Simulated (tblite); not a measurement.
**GFN2-xTB run of C2H2F2O (SMILES FC1OC1F)**

What is the electronic atomisation energy of C2H2F2O at GFN2-xTB? 

The calculation is run with tblite 0.8.0.

18 further runs of the same task are left out: 18 set aside as unsound or not needed.

### Step 1. Starting point

C2H2F2O has 7 atoms, charge 0, and is taken as a singlet. As SMILES, `FC1OC1F`. The shape was relaxed beforehand at GFN2-xTB.

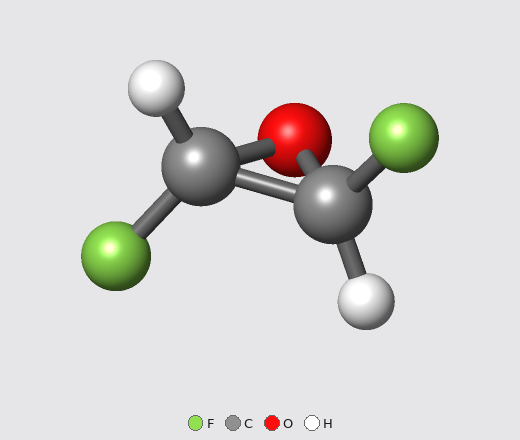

The structure, seen from a chosen angle (fluorine green, carbon grey, oxygen red, hydrogen white).

### Step 2. The harmonic vibrations at GFN2-xTB

Input file start.xyz:

```xyz
7

F      0.610559    -1.492488     0.835112
C      0.000588    -0.302120     0.664477
O     -1.104451    -0.301093    -0.159311
C      0.025111     0.309229    -0.660719
F     -0.018992     1.653870    -0.750158
H     -0.035246     0.268023     1.586141
H      0.522431    -0.135401    -1.515541
```

Input file xtb_job.py:

```python
import json
import numpy as np
from tblite.interface import Calculator
from tblite.interface import symbols_to_numbers
from ase.data import atomic_masses

symbols = list(map(str, np.loadtxt("start.xyz", skiprows=2, usecols=0, dtype=str, ndmin=1)))
numbers = np.array(symbols_to_numbers(symbols))
positions = np.loadtxt("start.xyz", skiprows=2, usecols=(1, 2, 3), ndmin=2) / 0.529177210903

calc = Calculator("GFN2-xTB", numbers, positions, charge=0, uhf=0)
calc.set("verbosity", 0)
calc.set("accuracy", 0.01)
sp = calc.singlepoint()
h = 0.005  # bohr
n = positions.size
H, D = np.zeros((n, n)), np.zeros((n, 3))
for a in range(n):
    g, d = [], []
    for sign in (1, -1):
        x = positions.ravel().copy()
        x[a] += sign * h
        calc.update(x.reshape(-1, 3))
        y = calc.singlepoint()
        g.append(y.get('gradient').ravel())
        d.append(y.get('dipole'))
    H[a], D[a] = (g[0] - g[1]) / (2 * h), (d[0] - d[1]) / (2 * h)
mass = np.repeat(atomic_masses[numbers], 3)
H = (H + H.T) / 2 / np.sqrt(np.outer(mass, mass))
# project out translations and rotations
com = positions - atomic_masses[numbers] @ positions / atomic_masses[numbers].sum()
T = [np.tile(v, len(numbers)) for v in np.eye(3)] + [np.cross(com, v).ravel() for v in np.eye(3)]
U, sv, _ = np.linalg.svd((np.array(T) * np.sqrt(mass)).T)
Q = U[:, (sv > 1e-3 * sv.max()).sum():]
w, V = np.linalg.eigh(Q.T @ H @ Q)
freq = np.sign(w) * np.sqrt(np.abs(w)) * 5140.487
inten = (((Q @ V).T / np.sqrt(mass)) @ D) ** 2
inten = inten.sum(axis=1) * 974.88
print(f"E = {sp.get('energy'):.8f} Eh, max gradient {np.abs(sp.get('gradient')).max():.2e} Eh/bohr")
print("mode   frequency/cm^-1   IR/(km/mol)")
for i, (v, s) in enumerate(zip(freq, inten), 1):
    print(f"{i:4d} {v:14.2f} {s:14.3f}")
zpe = freq[freq > 0].sum() / 2 / 219474.63
print(f"imaginary modes: {(freq < -10).sum()}, zero-point energy {zpe:.6f} Eh = {zpe * 2625.4996:.4f} kJ/mol")
out = {k: np.asarray(sp.get(k)).tolist() for k in ("energy", "gradient", "charges", "dipole", "orbital-energies", "orbital-occupations")}
out.update(symbols=symbols, positions=(positions * 0.529177210903).tolist(), frequencies=freq.tolist(), intensities=inten.tolist(), zpe=zpe)
json.dump(out, open("results.json", "w"))
```

On the command line:

```console
$ python xtb_job.py
```

Log:

```text
E = -18.79802246 Eh, max gradient 2.80e-05 Eh/bohr
mode   frequency/cm^-1   IR/(km/mol)
   1         301.40         15.065
   2         309.95         35.090
   3         479.96          7.142
   4         569.67         11.350
   5         896.04         12.000
   6         980.08          3.041
   7         990.78         75.058
   8        1039.62         38.750
   9        1109.47        330.106
  10        1130.18         10.339
  11        1223.46          3.508
  12        1233.78         16.166
  13        1437.02         99.078
  14        3040.96          3.358
  15        3050.11         11.088
imaginary modes: 0, zero-point energy 0.040534 Eh = 106.4226 kJ/mol
```

Run time: 0.35 s. Hardware: 1 thread of Intel Xeon at 2.70GHz, shared host.

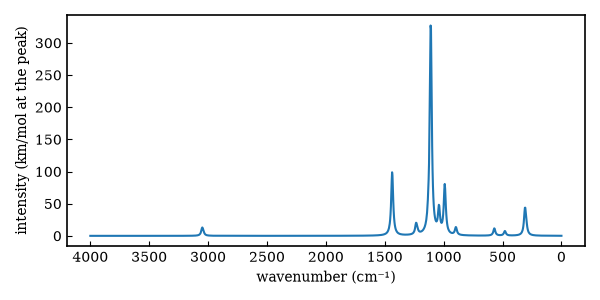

Harmonic infrared spectrum, unscaled, lines broadened by 10 cm⁻¹.

### Step 3. The C atom: a single-point energy at GFN2-xTB

Input file run.py:

```python
# GFN2-xTB single point with ASE
import json
import numpy as np
from ase import Atoms
from ase.units import Bohr
from tblite.ase import TBLite
from ase.units import Debye

molecule = Atoms(["C"], positions=Bohr * np.array([
    [0.000000, 0.000000, 0.000000],
]))
start = molecule.get_positions()

molecule.calc = TBLite(
    method="GFN2-xTB",
    charge=0,
    multiplicity=3,
    accuracy=0.1,
    spin_polarization=1.0,
)
print(f"Energy: {molecule.get_potential_energy():.6f} eV")
print(f"Dipole: {np.linalg.norm(molecule.get_dipole_moment()) / Debye:.4f} D")
for a, q in zip(molecule, molecule.get_charges()):
    print(f"{a.symbol}{a.index + 1} {q:+.4f}")
json.dump(dict(energy=molecule.get_potential_energy(), forces=molecule.get_forces().tolist(), dipole=molecule.get_dipole_moment().tolist(), charges=molecule.get_charges().tolist(),
               symbols=molecule.get_chemical_symbols(), start=start.tolist(), final=molecule.positions.tolist()), open("results.json", "w"))
```

Run the same way, it converges to -1.83865 Eh (log not shown).

### Step 4. The F atom: a single-point energy at GFN2-xTB

Input file script.py:

```python
import json
import numpy as np
from tblite.interface import Calculator
from tblite.interface import symbols_to_numbers

geometry = """
F      0.000000     0.000000     0.000000
"""
lines = [l.split() for l in geometry.strip().splitlines()]
symbols = [l[0] for l in lines]
numbers = np.array(symbols_to_numbers(symbols))
positions = np.array([l[1:4] for l in lines], float) / 0.52917721

calculator = Calculator("GFN2-xTB", numbers, positions, charge=0, uhf=1)
calculator.set("accuracy", 0.1)
calculator.add("spin-polarization", 1.0)
result = calculator.singlepoint()

print(f"Energy: {result.get('energy'):.8f} Eh")
eps = np.atleast_2d(result.get("orbital-energies")) * 27.211386
occ = np.atleast_2d(result.get("orbital-occupations"))
filled = occ.sum(axis=0) if eps.shape[0] == 1 else occ[0]
homo = np.nonzero(filled > 0.5)[0].max()
print(f"HOMO {eps[0, homo]:.4f} eV")
if homo + 1 < eps.shape[1]:
    print(f"LUMO {eps[0, homo + 1]:.4f} eV, gap {eps[0, homo + 1] - eps[0, homo]:.4f} eV")
mu = result.get("dipole") * 2.541746
print(f"Dipole moment: {np.linalg.norm(mu):.4f} D, components " + " ".join(f"{c:.4f}" for c in mu))
q = result.get("charges")
print("Charges:", " ".join(f"{s}{i + 1}={c:+.4f}" for i, (s, c) in enumerate(zip(symbols, q))))
out = {k: np.asarray(result.get(k)).tolist() for k in ("energy", "gradient", "charges", "dipole", "orbital-energies", "orbital-occupations")}
out.update(symbols=symbols, positions=(positions * 0.529177210903).tolist())
json.dump(out, open("results.json", "w"))
```

Run the same way, it converges to -4.63430 Eh (log not shown).

### Step 5. The H atom: a single-point energy at GFN2-xTB

Input file input.xyz:

```xyz
1
start geometry
H      0.000000     0.000000     0.000000
```

Input file calc.py:

```python
"""GFN2-xTB single point"""
import json
import numpy as np
from tblite.interface import Calculator
from tblite.interface import symbols_to_numbers

symbols = list(map(str, np.loadtxt("input.xyz", skiprows=2, usecols=0, dtype=str, ndmin=1)))
numbers = np.array(symbols_to_numbers(symbols))
positions = np.loadtxt("input.xyz", skiprows=2, usecols=(1, 2, 3), ndmin=2) / 0.529177210903

xtb = Calculator("GFN2-xTB", numbers, positions, charge=0, uhf=1)
xtb.set("verbosity", 0)
xtb.set("accuracy", 0.1)
xtb.add("spin-polarization", 1.0)
res = xtb.singlepoint()

print(f"E(total): {res.get('energy') * 27.211386:.8f} eV")
eps = np.atleast_2d(res.get("orbital-energies")) * 27.211386
occ = np.atleast_2d(res.get("orbital-occupations"))
filled = occ.sum(axis=0) if eps.shape[0] == 1 else occ[0]
homo = np.nonzero(filled > 0.5)[0].max()
print("  MO   occupation   energy/eV")
for i in range(max(0, homo - 4), min(eps.shape[1], homo + 5)):
    print(f"{i + 1:4d} {filled[i]:10.4f} {eps[0, i]:12.4f}")
mu = res.get("dipole") * 2.541746
print(f"|mu|: {np.linalg.norm(mu):.4f} D, components " + " ".join(f"{c:.4f}" for c in mu))
q = res.get("charges")
print("Charges:", " ".join(f"{s}{i + 1}={c:+.4f}" for i, (s, c) in enumerate(zip(symbols, q))))
out = {k: np.asarray(res.get(k)).tolist() for k in ("energy", "gradient", "charges", "dipole", "orbital-energies", "orbital-occupations")}
out.update(symbols=symbols, positions=(positions * 0.529177210903).tolist())
json.dump(out, open("results.json", "w"))
```

Run the same way, it converges to -0.42930 Eh (log not shown).

### Step 6. The O atom: the energy at GFN2-xTB

Input file run.py:

```python
# GFN2-xTB single point
import json
import numpy as np
from tblite.interface import Calculator

symbols = ["O"]
numbers = np.array([8])
positions = np.array([  # bohr
    [0.000000, 0.000000, 0.000000],
])

calc = Calculator("GFN2-xTB", numbers, positions, charge=0, uhf=2)
calc.set("verbosity", 0)
calc.set("accuracy", 0.1)
calc.add("spin-polarization", 1.0)
result = calc.singlepoint()

print(f"total energy: {result.get('energy') * 2625.4996:.8f} kJ/mol")
eps = np.atleast_2d(result.get("orbital-energies")) * 27.211386
occ = np.atleast_2d(result.get("orbital-occupations"))
filled = occ.sum(axis=0) if eps.shape[0] == 1 else occ[0]
homo = np.nonzero(filled > 0.5)[0].max()
print(f"HOMO {eps[0, homo]:.4f} eV")
if homo + 1 < eps.shape[1]:
    print(f"LUMO {eps[0, homo + 1]:.4f} eV, gap {eps[0, homo + 1] - eps[0, homo]:.4f} eV")
mu = result.get("dipole") * 2.541746
print(f"dipole: {np.linalg.norm(mu):.4f} D, components " + " ".join(f"{c:.4f}" for c in mu))
q = result.get("charges")
print("Charges:", " ".join(f"{s}{i + 1}={c:+.4f}" for i, (s, c) in enumerate(zip(symbols, q))))
out = {k: np.asarray(result.get(k)).tolist() for k in ("energy", "gradient", "charges", "dipole", "orbital-energies", "orbital-occupations")}
out.update(symbols=symbols, positions=(positions * 0.529177210903).tolist())
json.dump(out, open("results.json", "w"))
```

Run the same way, it converges to -3.82331 Eh (log not shown).

### Step 7. Results

Level: GFN2-xTB.

| quantity | value |
| --- | --- |
| molecule: total energy | -18.79802 Eh |
| molecule: dipole moment | 1.13 D |
| molecule: HOMO energy | -13.12 eV |
| molecule: LUMO energy | -3.50 eV |
| molecule: HOMO–LUMO gap | 9.62 eV |
| molecule: largest force on an atom | 0.002 eV/Å |
| molecule: lowest harmonic wavenumber | 301 cm⁻¹ |
| molecule: highest harmonic wavenumber | 3050 cm⁻¹ |
| molecule: zero-point energy | 106.4 kJ/mol |
| C atom: total energy | -1.83865 Eh |
| C atom: dipole moment | 0.00 D |
| C atom: largest force on an atom | 0.000 eV/Å |
| F atom: total energy | -4.63430 Eh |
| F atom: dipole moment | 0.00 D |
| F atom: HOMO energy (as the program lists it) | -16.56 eV |
| F atom: largest force on an atom | 0.000 eV/Å |
| H atom: total energy | -0.42930 Eh |
| H atom: dipole moment | 0.00 D |
| H atom: HOMO energy (as the program lists it) | -12.66 eV |
| H atom: largest force on an atom | 0.000 eV/Å |
| O atom: total energy | -3.82331 Eh |
| O atom: dipole moment | 0.00 D |
| O atom: HOMO energy (as the program lists it) | -17.02 eV |
| O atom: largest force on an atom | 0.000 eV/Å |
| electronic atomisation energy | 31.844 eV |

In words: Taking the molecule apart into free atoms costs 31.84 eV (3072 kJ/mol), before zero-point energy and without spin-orbit coupling. Tight-binding and semi-empirical models aren't fitted to free atoms, so this value can be far from the true one. All 15 modes (molecule) are real, so the shape is a minimum at this level.
